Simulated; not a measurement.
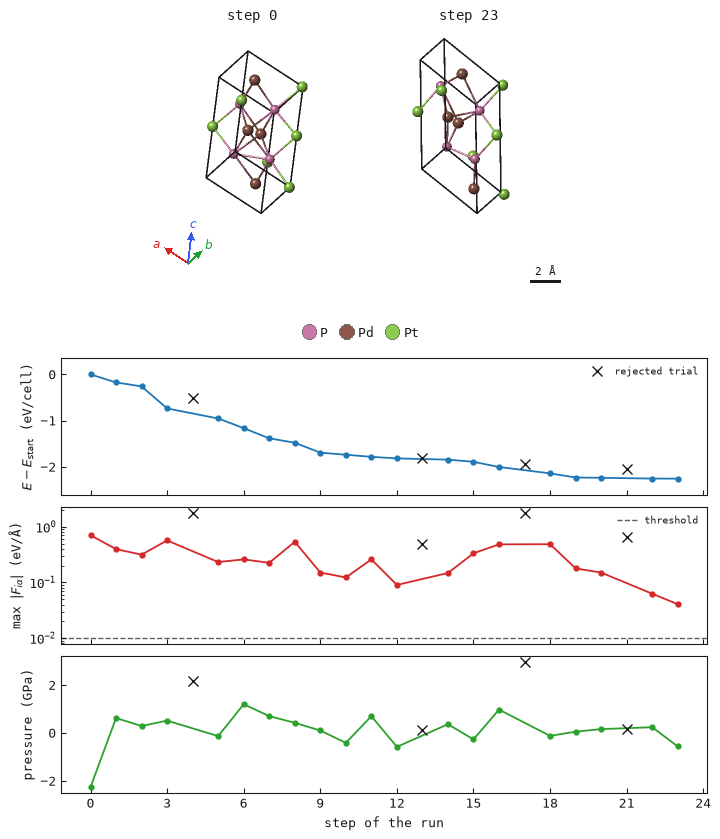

First and last geometry of a relaxation of solid P2Pd2Pt (built on the K2Te2Pd-71 type type), with the history of the run. A ball-and-stick model of the cell of the calculation, reduced to other axes, seen from a free direction. Lengths and directions refer to the drawn axes.

Case: shaken.

All numbers below come from DFT, PBEsol, plane waves, PAW. Set-up: plane-wave cutoff 420 eV; k-point mesh 6 × 6 × 6; occupations fermi dirac; smearing width 0.05 eV; no spin polarisation; cell and atoms relaxed; force threshold 0.01 eV/Å; at most 120 steps.

Q: Did the run converge, and what did it change?

A: The run was cut off at its time limit before the relaxation converged, so the last structure is only a point on the way. The atom that moves furthest relative to the cell is a Pd atom (0.69 Å along [2 −2 1]). By element the largest moves are Pd 0.69 Å, P 0.52 Å, Pt 0.38 Å. The volume changes by −1.0 %, with a 4.946 → 5.211 Å (+5.4 %), b 4.959 → 4.617 Å (−6.9 %), c 6.955 → 7.540 Å (+8.4 %), α 71.5° → 80.3°, β 69.9° → 58.1°, γ 76.5° → 75.5°. Among the contacts that change: P–Pd 2.674 → 3.537 Å, P–Pd 2.696 → 3.537 Å, P–Pd 2.603 → 3.436 Å, P–Pd 2.655 → 3.436 Å. Near contacts open, among them: P–Pt (2.44 → 3.19 Å). Bond angles that change, for instance: Pd–P–P 61.2° → 102.2°, Pd–P–P 62.5° → 102.2°, P–P–Pd 61.4° → 95.2°. The space group (tolerance 0.01 Å) goes from P1 (No. 1) to P-1 (No. 2). The energy falls by 2.254 eV per cell of the calculation in 19 accepted moves (23 points after the start). The largest force component goes from 0.7 to 0.041 eV/Å. Pressure: −2.26 GPa at the start and −0.56 GPa at the end. The line search rejected the trial steps at points 4, 13, 17, 21 of the run, counted from 0.

Cost: the PBEsol relaxation behind this (10 atoms in its input) was stopped at its time limit after 25 min of wall time on 2 threads of Arm Neoverse V1, with a peak memory of 1.1 GiB. The command was `dft run input.yaml --threads 2 --pin off --max-ram 2211MiB --backend cpu --events-out ev --progress --plain --runs-dir out`. The host was shared, so the time is rough. The program was a development build.
